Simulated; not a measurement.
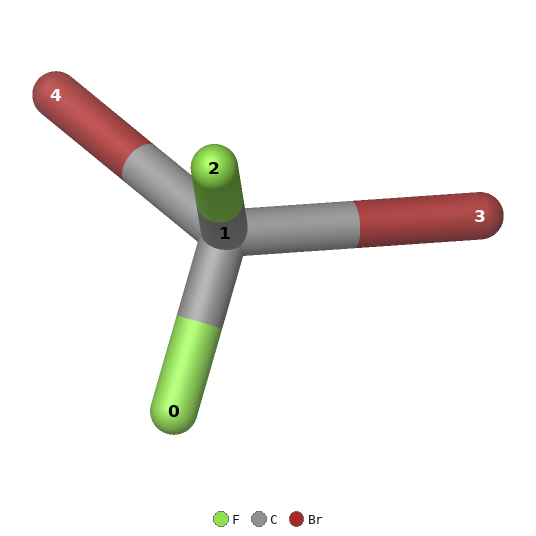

Starting geometry of the run. Atoms are numbered from 0, in the order of the input.

Input:

```yaml
crystal:
  periodic: [false, false, false]
  atoms:
    - {symbol: F, position_ang: [-0.970419, -0.113404, 0.986263]}
    - {symbol: C, position_ang: [0.004812, -0.087618, 0.090880]}
    - {symbol: F, position_ang: [0.914817, -0.981381, 0.446593]}
    - {symbol: Br, position_ang: [-0.709335, -0.561239, -1.642112]}
    - {symbol: Br, position_ang: [0.810026, 1.669943, 0.076975]}
basis:
  gaussian: {orbitals: "6-31G*"}
hamiltonian: {xc: {name: PBE}, dispersion: d3bjatm}
md: {timestep: 1 fs, n_steps: 50, ensemble: nvt_nose_hoover, temperature: 500, initial_velocities: maxwell_boltzmann, seed: 268}
```

Command:

```sh
dft run in.yaml --threads 4 --pin off --events-out ev --progress --plain --max-ram 10444MiB
```

Result (its end):

```
mean field -146519.22777889 eV, -5384.4823065747 hartree, gradient 2.7e-5 eV, S^2 0.000000; 1 other end points of the search recorded, 0 dependent functions left out
the calculation of the forces begins
reference -146519.22780437 eV, -5384.4823075110 hartree; 47, 47 occupied and 68, 68 virtual orbitals, 1123 factors
md step    50: t =    50.00 fs  T =   290.1 K  F+E_penalty+E_count = -146519.35032016 eV  E_kin = 0.112492 eV  conserved = -146519.24517844 eV  (28 SCF iters)
Total energy: -146519.35034564 eV, -5384.4868108195 hartree
Atom 0 at    -0.960256    -0.166189     1.101898 Å, force     0.390436     0.489197    -1.019960 eV/Å
Atom 1 at     0.011361    -0.126577     0.139392 Å, force    -0.380572    -0.852626     0.940172 eV/Å
Atom 2 at     0.868993    -1.117590     0.511363 Å, force     0.042885     1.053431    -0.577256 eV/Å
Atom 3 at    -0.693065    -0.535343    -1.658551 Å, force    -0.139980    -0.184043     0.254224 eV/Å
Atom 4 at     0.801251     1.694840     0.043227 Å, force     0.087231    -0.505959     0.402820 eV/Å
Dipole moment:     0.014204     0.040145    -0.039135 e Å
```

The calculation finished and met its thresholds.

Cost: the run behind this (5 atoms in its input) took 42 s (wall time) on 4 threads of Intel Xeon at 2.6 GHz. The host was shared with other jobs. The program was a development build.
